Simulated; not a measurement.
Molecular dynamics, with input and output: SiNH$_{6}$F (part 1 of 4)

- system: SiNH$_{6}$F
- method: RKS PBE/def2-SVP

It belongs to a series of runs on one base structure; here: dynamics from the highest image of the converged band.

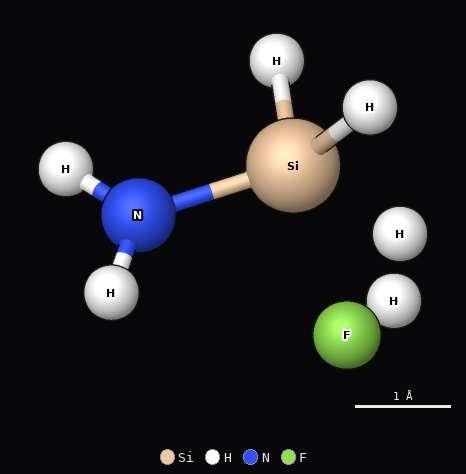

The input geometry (ball-and-stick view, seen at a tilt). Bond lengths as drawn: H–N 1.02 Å, H–Si 1.50 to 1.52 Å and N–Si 1.72 Å.

## The input
```yaml
crystal:
  periodic: [false, false, false]
  atoms:
    - { symbol: Si, position_ang: [-0.273173, -0.03746, -0.044486] }
    - { symbol: H, position_ang: [0.173252, 0.130327, 1.626671] }
    - { symbol: H, position_ang: [1.20807, -0.190699, -0.331249] }
    - { symbol: H, position_ang: [-0.630929, 1.330826, -0.538791] }
    - { symbol: "N", position_ang: [-0.858599, -1.506608, -0.711735] }
    - { symbol: H, position_ang: [-1.823906, -1.822914, -0.622074] }
    - { symbol: H, position_ang: [-0.248632, -2.143705, -1.222639] }
    - { symbol: F, position_ang: [-1.881156, 0.009086, 1.106899] }
    - { symbol: H, position_ang: [-0.814223, 0.101646, 1.692605] }
basis:
  gaussian: { orbitals: def2-SVP }
hamiltonian:
  xc: pbe
md:
  timestep: 0.5
  n_steps: 200
  ensemble: nve
  temperature: 300.0
  initial_velocities: maxwell_boltzmann
  seed: 6304
```

Launch command:
```bash
dft run input.yaml --threads 1 --pin off --max-ram 2048MiB --backend cpu --events-out ev --progress --plain --runs-dir out
```

## What the program printed
```
Engine: dft, aarch64-unknown-linux-gnu
Functional definition: PBE
  parameter kappa = 0.804
  parameter beta = 0.06672455060314922
  exchange = pbe_x(kappa = kappa, mu = beta*pi^2/3)
  correlation = pbe_c(beta = beta)
864 factors; their error is unknown
mean field evaluation 1: about -12159.2448 eV, gradient 6.3e1 eV
mean field evaluation 2: about -12124.7886 eV, gradient 1.3e2 eV
mean field evaluation 4: about -12167.0354 eV, gradient 3.6e0 eV
mean field evaluation 8: about -12167.0699 eV, gradient 1.1e-1 eV
mean field evaluation 16: about -12167.0141 eV, gradient 7.7e-5 eV
mean field -12167.01409637 eV, -447.1295209433 hartree, gradient 1.5e-5 eV, S^2 0.000000; 0 other end points of the search recorded, 0 dependent functions left out
the calculation of the forces begins
reference -12167.01412865 eV, -447.1295221296 hartree; 18, 18 occupied and 58, 58 virtual orbitals, 864 factors
md step     0: t =     0.00 fs  T =   300.0 K  F+E_penalty+E_count = -12167.01409637 eV  E_kin = 0.271446 eV  conserved = -12166.74265037 eV  (26 SCF iters)
these checks for a lower state are left out or cut short: starts, cluster_reference, orbital_swaps, neighbouring_geometries, increment
864 factors; their error is unknown
mean field -12167.00831666 eV, -447.1293085429 hartree, gradient 9.6e-6 eV, S^2 0.000000; 0 other end points of the search recorded, 0 dependent functions left out
the calculation of the forces begins
reference -12167.00834891 eV, -447.1293097280 hartree; 18, 18 occupied and 58, 58 virtual orbitals, 864 factors
md step     1: t =     0.50 fs  T =   293.7 K  F+E_penalty+E_count = -12167.00831666 eV  E_kin = 0.265762 eV  conserved = -12166.74255429 eV  (29 SCF iters)
[... from here on the SCF iterations and repeated set-up lines of each step are left out, up to the last step ...]
md step     2: t =     1.00 fs  T =   276.3 K  F+E_penalty+E_count = -12166.99236674 eV  E_kin = 0.250043 eV  conserved = -12166.74232366 eV  (29 SCF iters)
md step     3: t =     1.50 fs  T =   251.7 K  F+E_penalty+E_count = -12166.96978959 eV  E_kin = 0.227755 eV  conserved = -12166.74203410 eV  (29 SCF iters)
md step     4: t =     2.00 fs  T =   224.6 K  F+E_penalty+E_count = -12166.94504761 eV  E_kin = 0.203264 eV  conserved = -12166.74178386 eV  (30 SCF iters)
md step     5: t =     2.50 fs  T =   199.4 K  F+E_penalty+E_count = -12166.92202382 eV  E_kin = 0.180379 eV  conserved = -12166.74164468 eV  (30 SCF iters)
md step     6: t =     3.00 fs  T =   178.3 K  F+E_penalty+E_count = -12166.90292286 eV  E_kin = 0.161298 eV  conserved = -12166.74162520 eV  (30 SCF iters)
md step     7: t =     3.50 fs  T =   161.9 K  F+E_penalty+E_count = -12166.88812206 eV  E_kin = 0.146449 eV  conserved = -12166.74167312 eV  (30 SCF iters)
md step     8: t =     4.00 fs  T =   149.5 K  F+E_penalty+E_count = -12166.87694703 eV  E_kin = 0.135233 eV  conserved = -12166.74171393 eV  (30 SCF iters)
md step     9: t =     4.50 fs  T =   140.5 K  F+E_penalty+E_count = -12166.86879371 eV  E_kin = 0.127096 eV  conserved = -12166.74169775 eV  (30 SCF iters)
md step    10: t =     5.00 fs  T =   135.1 K  F+E_penalty+E_count = -12166.86390417 eV  E_kin = 0.122283 eV  conserved = -12166.74162145 eV  (30 SCF iters)
md step    11: t =     5.50 fs  T =   134.7 K  F+E_penalty+E_count = -12166.86343878 eV  E_kin = 0.121916 eV  conserved = -12166.74152320 eV  (30 SCF iters)
md step    12: t =     6.00 fs  T =   140.9 K  F+E_penalty+E_count = -12166.86891196 eV  E_kin = 0.127451 eV  conserved = -12166.74146062 eV  (30 SCF iters)
md step    13: t =     6.50 fs  T =   154.5 K  F+E_penalty+E_count = -12166.88131169 eV  E_kin = 0.139821 eV  conserved = -12166.74149027 eV  (28 SCF iters)
md step    14: t =     7.00 fs  T =   175.3 K  F+E_penalty+E_count = -12166.90024227 eV  E_kin = 0.158591 eV  conserved = -12166.74165080 eV  (28 SCF iters)
md step    15: t =     7.50 fs  T =   200.5 K  F+E_penalty+E_count = -12166.92336184 eV  E_kin = 0.181411 eV  conserved = -12166.74195063 eV  (28 SCF iters)
md step    16: t =     8.00 fs  T =   225.4 K  F+E_penalty+E_count = -12166.94632488 eV  E_kin = 0.203971 eV  conserved = -12166.74235399 eV  (29 SCF iters)
md step    17: t =     8.50 fs  T =   243.9 K  F+E_penalty+E_count = -12166.96344658 eV  E_kin = 0.220684 eV  conserved = -12166.74276244 eV  (26 SCF iters)
md step    18: t =     9.00 fs  T =   250.1 K  F+E_penalty+E_count = -12166.96932275 eV  E_kin = 0.226317 eV  conserved = -12166.74300612 eV  (29 SCF iters)
md step    19: t =     9.50 fs  T =   241.6 K  F+E_penalty+E_count = -12166.96145409 eV  E_kin = 0.218575 eV  conserved = -12166.74287873 eV  (29 SCF iters)
md step    20: t =    10.00 fs  T =   222.1 K  F+E_penalty+E_count = -12166.94320461 eV  E_kin = 0.200938 eV  conserved = -12166.74226674 eV  (28 SCF iters)
md step    21: t =    10.50 fs  T =   203.0 K  F+E_penalty+E_count = -12166.92507398 eV  E_kin = 0.183722 eV  conserved = -12166.74135166 eV  (28 SCF iters)
md step    22: t =    11.00 fs  T =   199.9 K  F+E_penalty+E_count = -12166.92153622 eV  E_kin = 0.180883 eV  conserved = -12166.74065338 eV  (28 SCF iters)
md step    23: t =    11.50 fs  T =   223.9 K  F+E_penalty+E_count = -12166.94324887 eV  E_kin = 0.202575 eV  conserved = -12166.74067363 eV  (28 SCF iters)
md step    24: t =    12.00 fs  T =   274.6 K  F+E_penalty+E_count = -12166.98989000 eV  E_kin = 0.248484 eV  conserved = -12166.74140608 eV  (28 SCF iters)
md step    25: t =    12.50 fs  T =   340.3 K  F+E_penalty+E_count = -12167.05029868 eV  E_kin = 0.307951 eV  conserved = -12166.74234742 eV  (28 SCF iters)
md step    26: t =    13.00 fs  T =   405.4 K  F+E_penalty+E_count = -12167.10977290 eV  E_kin = 0.366790 eV  conserved = -12166.74298245 eV  (28 SCF iters)
md step    27: t =    13.50 fs  T =   458.4 K  F+E_penalty+E_count = -12167.15786143 eV  E_kin = 0.414743 eV  conserved = -12166.74311892 eV  (28 SCF iters)
md step    28: t =    14.00 fs  T =   496.0 K  F+E_penalty+E_count = -12167.19166398 eV  E_kin = 0.448821 eV  conserved = -12166.74284286 eV  (28 SCF iters)
md step    29: t =    14.50 fs  T =   522.2 K  F+E_penalty+E_count = -12167.21486923 eV  E_kin = 0.472529 eV  conserved = -12166.74234021 eV  (29 SCF iters)
md step    30: t =    15.00 fs  T =   545.1 K  F+E_penalty+E_count = -12167.23500274 eV  E_kin = 0.493217 eV  conserved = -12166.74178578 eV  (29 SCF iters)
md step    31: t =    15.50 fs  T =   574.0 K  F+E_penalty+E_count = -12167.26064398 eV  E_kin = 0.519328 eV  conserved = -12166.74131577 eV  (29 SCF iters)
md step    32: t =    16.00 fs  T =   616.8 K  F+E_penalty+E_count = -12167.29915878 eV  E_kin = 0.558116 eV  conserved = -12166.74104237 eV  (29 SCF iters)
md step    33: t =    16.50 fs  T =   678.3 K  F+E_penalty+E_count = -12167.35484135 eV  E_kin = 0.613772 eV  conserved = -12166.74106938 eV  (29 SCF iters)
md step    34: t =    17.00 fs  T =   757.9 K  F+E_penalty+E_count = -12167.42726936 eV  E_kin = 0.685773 eV  conserved = -12166.74149667 eV  (28 SCF iters)
md step    35: t =    17.50 fs  T =   848.3 K  F+E_penalty+E_count = -12167.50991811 eV  E_kin = 0.767546 eV  conserved = -12166.74237249 eV  (29 SCF iters)
md step    36: t =    18.00 fs  T =   935.3 K  F+E_penalty+E_count = -12167.58980638 eV  E_kin = 0.846237 eV  conserved = -12166.74356972 eV  (26 SCF iters)
md step    37: t =    18.50 fs  T =  1000.8 K  F+E_penalty+E_count = -12167.65011881 eV  E_kin = 0.905542 eV  conserved = -12166.74457641 eV  (29 SCF iters)
md step    38: t =    19.00 fs  T =  1032.4 K  F+E_penalty+E_count = -12167.67855467 eV  E_kin = 0.934095 eV  conserved = -12166.74445974 eV  (29 SCF iters)
md step    39: t =    19.50 fs  T =  1036.9 K  F+E_penalty+E_count = -12167.68082276 eV  E_kin = 0.938213 eV  conserved = -12166.74261020 eV  (29 SCF iters)
md step    40: t =    20.00 fs  T =  1046.7 K  F+E_penalty+E_count = -12167.68730248 eV  E_kin = 0.947083 eV  conserved = -12166.74021959 eV  (29 SCF iters)
md step    41: t =    20.50 fs  T =  1098.4 K  F+E_penalty+E_count = -12167.73370516 eV  E_kin = 0.993846 eV  conserved = -12166.73985948 eV  (27 SCF iters)
md step    42: t =    21.00 fs  T =  1197.2 K  F+E_penalty+E_count = -12167.82519329 eV  E_kin = 1.083206 eV  conserved = -12166.74198761 eV  (27 SCF iters)
md step    43: t =    21.50 fs  T =  1310.8 K  F+E_penalty+E_count = -12167.93031342 eV  E_kin = 1.186071 eV  conserved = -12166.74424231 eV  (27 SCF iters)
md step    44: t =    22.00 fs  T =  1402.2 K  F+E_penalty+E_count = -12168.01363350 eV  E_kin = 1.268741 eV  conserved = -12166.74489278 eV  (27 SCF iters)
md step    45: t =    22.50 fs  T =  1456.7 K  F+E_penalty+E_count = -12168.06221910 eV  E_kin = 1.318049 eV  conserved = -12166.74417019 eV  (27 SCF iters)
md step    46: t =    23.00 fs  T =  1482.9 K  F+E_penalty+E_count = -12168.08468889 eV  E_kin = 1.341714 eV  conserved = -12166.74297490 eV  (27 SCF iters)
md step    47: t =    23.50 fs  T =  1499.2 K  F+E_penalty+E_count = -12168.09846614 eV  E_kin = 1.356545 eV  conserved = -12166.74192147 eV  (27 SCF iters)
md step    48: t =    24.00 fs  T =  1523.6 K  F+E_penalty+E_count = -12168.11983787 eV  E_kin = 1.378568 eV  conserved = -12166.74126976 eV  (27 SCF iters)
md step    49: t =    24.50 fs  T =  1567.2 K  F+E_penalty+E_count = -12168.15916624 eV  E_kin = 1.418045 eV  conserved = -12166.74112082 eV  (27 SCF iters)
md step    50: t =    25.00 fs  T =  1632.7 K  F+E_penalty+E_count = -12168.21885140 eV  E_kin = 1.477311 eV  conserved = -12166.74154041 eV  (27 SCF iters)
md step    51: t =    25.50 fs  T =  1712.7 K  F+E_penalty+E_count = -12168.29226117 eV  E_kin = 1.549710 eV  conserved = -12166.74255158 eV  (26 SCF iters)
md step    52: t =    26.00 fs  T =  1790.2 K  F+E_penalty+E_count = -12168.36381105 eV  E_kin = 1.619835 eV  conserved = -12166.74397579 eV  (27 SCF iters)
md step    53: t =    26.50 fs  T =  1842.8 K  F+E_penalty+E_count = -12168.41255389 eV  E_kin = 1.667378 eV  conserved = -12166.74517613 eV  (27 SCF iters)
md step    54: t =    27.00 fs  T =  1854.2 K  F+E_penalty+E_count = -12168.42270917 eV  E_kin = 1.677682 eV  conserved = -12166.74502675 eV  (27 SCF iters)
md step    55: t =    27.50 fs  T =  1831.4 K  F+E_penalty+E_count = -12168.40004068 eV  E_kin = 1.657128 eV  conserved = -12166.74291230 eV  (26 SCF iters)
md step    56: t =    28.00 fs  T =  1810.0 K  F+E_penalty+E_count = -12168.37820830 eV  E_kin = 1.637718 eV  conserved = -12166.74049033 eV  (27 SCF iters)
md step    57: t =    28.50 fs  T =  1826.0 K  F+E_penalty+E_count = -12168.39283240 eV  E_kin = 1.652174 eV  conserved = -12166.74065849 eV  (27 SCF iters)
md step    58: t =    29.00 fs  T =  1877.0 K  F+E_penalty+E_count = -12168.44162467 eV  E_kin = 1.698378 eV  conserved = -12166.74324654 eV  (27 SCF iters)
md step    59: t =    29.50 fs  T =  1924.6 K  F+E_penalty+E_count = -12168.48668183 eV  E_kin = 1.741390 eV  conserved = -12166.74529182 eV  (27 SCF iters)
md step    60: t =    30.00 fs  T =  1934.2 K  F+E_penalty+E_count = -12168.49547895 eV  E_kin = 1.750137 eV  conserved = -12166.74534185 eV  (27 SCF iters)
md step    61: t =    30.50 fs  T =  1900.9 K  F+E_penalty+E_count = -12168.46411105 eV  E_kin = 1.719982 eV  conserved = -12166.74412939 eV  (27 SCF iters)
md step    62: t =    31.00 fs  T =  1841.6 K  F+E_penalty+E_count = -12168.40909350 eV  E_kin = 1.666339 eV  conserved = -12166.74275475 eV  (27 SCF iters)
md step    63: t =    31.50 fs  T =  1778.7 K  F+E_penalty+E_count = -12168.35116945 eV  E_kin = 1.609384 eV  conserved = -12166.74178569 eV  (27 SCF iters)
md step    64: t =    32.00 fs  T =  1729.0 K  F+E_penalty+E_count = -12168.30574835 eV  E_kin = 1.564400 eV  conserved = -12166.74134810 eV  (28 SCF iters)
md step    65: t =    32.50 fs  T =  1700.5 K  F+E_penalty+E_count = -12168.28005508 eV  E_kin = 1.538635 eV  conserved = -12166.74142022 eV  (26 SCF iters)
md step    66: t =    33.00 fs  T =  1692.1 K  F+E_penalty+E_count = -12168.27306047 eV  E_kin = 1.531077 eV  conserved = -12166.74198371 eV  (27 SCF iters)
md step    67: t =    33.50 fs  T =  1694.1 K  F+E_penalty+E_count = -12168.27588129 eV  E_kin = 1.532885 eV  conserved = -12166.74299616 eV  (27 SCF iters)
md step    68: t =    34.00 fs  T =  1689.7 K  F+E_penalty+E_count = -12168.27306585 eV  E_kin = 1.528880 eV  conserved = -12166.74418581 eV  (28 SCF iters)
md step    69: t =    34.50 fs  T =  1661.0 K  F+E_penalty+E_count = -12168.24772137 eV  E_kin = 1.502931 eV  conserved = -12166.74479051 eV  (26 SCF iters)
md step    70: t =    35.00 fs  T =  1602.4 K  F+E_penalty+E_count = -12168.19363540 eV  E_kin = 1.449890 eV  conserved = -12166.74374545 eV  (26 SCF iters)
md step    71: t =    35.50 fs  T =  1534.9 K  F+E_penalty+E_count = -12168.12987184 eV  E_kin = 1.388798 eV  conserved = -12166.74107358 eV  (26 SCF iters)
md step    72: t =    36.00 fs  T =  1501.0 K  F+E_penalty+E_count = -12168.09736975 eV  E_kin = 1.358149 eV  conserved = -12166.73922082 eV  (27 SCF iters)
md step    73: t =    36.50 fs  T =  1527.8 K  F+E_penalty+E_count = -12168.12291573 eV  E_kin = 1.382395 eV  conserved = -12166.74052097 eV  (27 SCF iters)
md step    74: t =    37.00 fs  T =  1596.0 K  F+E_penalty+E_count = -12168.18757155 eV  E_kin = 1.444088 eV  conserved = -12166.74348350 eV  (27 SCF iters)
md step    75: t =    37.50 fs  T =  1659.6 K  F+E_penalty+E_count = -12168.24680678 eV  E_kin = 1.501646 eV  conserved = -12166.74516073 eV  (27 SCF iters)
md step    76: t =    38.00 fs  T =  1688.4 K  F+E_penalty+E_count = -12168.27251089 eV  E_kin = 1.527675 eV  conserved = -12166.74483635 eV  (27 SCF iters)
md step    77: t =    38.50 fs  T =  1683.1 K  F+E_penalty+E_count = -12168.26635150 eV  E_kin = 1.522863 eV  conserved = -12166.74348809 eV  (27 SCF iters)
md step    78: t =    39.00 fs  T =  1663.4 K  F+E_penalty+E_count = -12168.24720093 eV  E_kin = 1.505088 eV  conserved = -12166.74211284 eV  (26 SCF iters)
md step    79: t =    39.50 fs  T =  1651.9 K  F+E_penalty+E_count = -12168.23584785 eV  E_kin = 1.494633 eV  conserved = -12166.74121483 eV  (27 SCF iters)
md step    80: t =    40.00 fs  T =  1663.7 K  F+E_penalty+E_count = -12168.24632020 eV  E_kin = 1.505361 eV  conserved = -12166.74095900 eV  (27 SCF iters)
md step    81: t =    40.50 fs  T =  1703.4 K  F+E_penalty+E_count = -12168.28261268 eV  E_kin = 1.541247 eV  conserved = -12166.74136588 eV  (27 SCF iters)
md step    82: t =    41.00 fs  T =  1763.6 K  F+E_penalty+E_count = -12168.33812862 eV  E_kin = 1.595746 eV  conserved = -12166.74238246 eV  (28 SCF iters)
md step    83: t =    41.50 fs  T =  1826.8 K  F+E_penalty+E_count = -12168.39674777 eV  E_kin = 1.652922 eV  conserved = -12166.74382615 eV  (27 SCF iters)
md step    84: t =    42.00 fs  T =  1869.1 K  F+E_penalty+E_count = -12168.43640027 eV  E_kin = 1.691211 eV  conserved = -12166.74518973 eV  (28 SCF iters)
md step    85: t =    42.50 fs  T =  1870.3 K  F+E_penalty+E_count = -12168.43779220 eV  E_kin = 1.692305 eV  conserved = -12166.74548728 eV  (27 SCF iters)
md step    86: t =    43.00 fs  T =  1829.9 K  F+E_penalty+E_count = -12168.39950668 eV  E_kin = 1.655736 eV  conserved = -12166.74377081 eV  (27 SCF iters)
md step    87: t =    43.50 fs  T =  1778.6 K  F+E_penalty+E_count = -12168.35009369 eV  E_kin = 1.609290 eV  conserved = -12166.74080325 eV  (27 SCF iters)
md step    88: t =    44.00 fs  T =  1762.2 K  F+E_penalty+E_count = -12168.33402520 eV  E_kin = 1.594478 eV  conserved = -12166.73954733 eV  (27 SCF iters)
md step    89: t =    44.50 fs  T =  1799.3 K  F+E_penalty+E_count = -12168.36951615 eV  E_kin = 1.628079 eV  conserved = -12166.74143717 eV  (27 SCF iters)
md step    90: t =    45.00 fs  T =  1862.3 K  F+E_penalty+E_count = -12168.42914599 eV  E_kin = 1.685046 eV  conserved = -12166.74410040 eV  (27 SCF iters)
md step    91: t =    45.50 fs  T =  1908.5 K  F+E_penalty+E_count = -12168.47199419 eV  E_kin = 1.726885 eV  conserved = -12166.74510907 eV  (28 SCF iters)
md step    92: t =    46.00 fs  T =  1917.6 K  F+E_penalty+E_count = -12168.47949615 eV  E_kin = 1.735044 eV  conserved = -12166.74445221 eV  (26 SCF iters)
md step    93: t =    46.50 fs  T =  1895.9 K  F+E_penalty+E_count = -12168.45867663 eV  E_kin = 1.715492 eV  conserved = -12166.74318478 eV  (27 SCF iters)
md step    94: t =    47.00 fs  T =  1862.9 K  F+E_penalty+E_count = -12168.42766798 eV  E_kin = 1.685606 eV  conserved = -12166.74206168 eV  (27 SCF iters)
md step    95: t =    47.50 fs  T =  1837.2 K  F+E_penalty+E_count = -12168.40367753 eV  E_kin = 1.662313 eV  conserved = -12166.74136448 eV  (25 SCF iters)
md step    96: t =    48.00 fs  T =  1830.8 K  F+E_penalty+E_count = -12168.39770518 eV  E_kin = 1.656544 eV  conserved = -12166.74116152 eV  (26 SCF iters)
md step    97: t =    48.50 fs  T =  1847.2 K  F+E_penalty+E_count = -12168.41287481 eV  E_kin = 1.671375 eV  conserved = -12166.74150019 eV  (27 SCF iters)
md step    98: t =    49.00 fs  T =  1880.1 K  F+E_penalty+E_count = -12168.44360960 eV  E_kin = 1.701192 eV  conserved = -12166.74241757 eV  (27 SCF iters)
md step    99: t =    49.50 fs  T =  1913.9 K  F+E_penalty+E_count = -12168.47547942 eV  E_kin = 1.731701 eV  conserved = -12166.74377840 eV  (28 SCF iters)
md step   100: t =    50.00 fs  T =  1926.5 K  F+E_penalty+E_count = -12168.48817053 eV  E_kin = 1.743178 eV  conserved = -12166.74499224 eV  (28 SCF iters)
md step   101: t =    50.50 fs  T =  1901.4 K  F+E_penalty+E_count = -12168.46536738 eV  E_kin = 1.720423 eV  conserved = -12166.74494429 eV  (28 SCF iters)
md step   102: t =    51.00 fs  T =  1843.7 K  F+E_penalty+E_count = -12168.41115532 eV  E_kin = 1.668251 eV  conserved = -12166.74290481 eV  (27 SCF iters)
md step   103: t =    51.50 fs  T =  1788.0 K  F+E_penalty+E_count = -12168.35818217 eV  E_kin = 1.617852 eV  conserved = -12166.74033017 eV  (27 SCF iters)
md step   104: t =    52.00 fs  T =  1773.0 K  F+E_penalty+E_count = -12168.34438093 eV  E_kin = 1.604210 eV  conserved = -12166.74017066 eV  (27 SCF iters)
md step   105: t =    52.50 fs  T =  1800.9 K  F+E_penalty+E_count = -12168.37212976 eV  E_kin = 1.629531 eV  conserved = -12166.74259892 eV  (27 SCF iters)
md step   106: t =    53.00 fs  T =  1835.9 K  F+E_penalty+E_count = -12168.40592269 eV  E_kin = 1.661188 eV  conserved = -12166.74473508 eV  (27 SCF iters)
md step   107: t =    53.50 fs  T =  1842.4 K  F+E_penalty+E_count = -12168.41200075 eV  E_kin = 1.667080 eV  conserved = -12166.74492042 eV  (27 SCF iters)
```

Run time: the PBE/def2-SVP dynamics run behind this (9 atoms in its input) took 5.4 min (wall time) on one thread of Arm Neoverse V1, with a peak memory of 0.15 GiB. The host was shared, and the program was a development build.
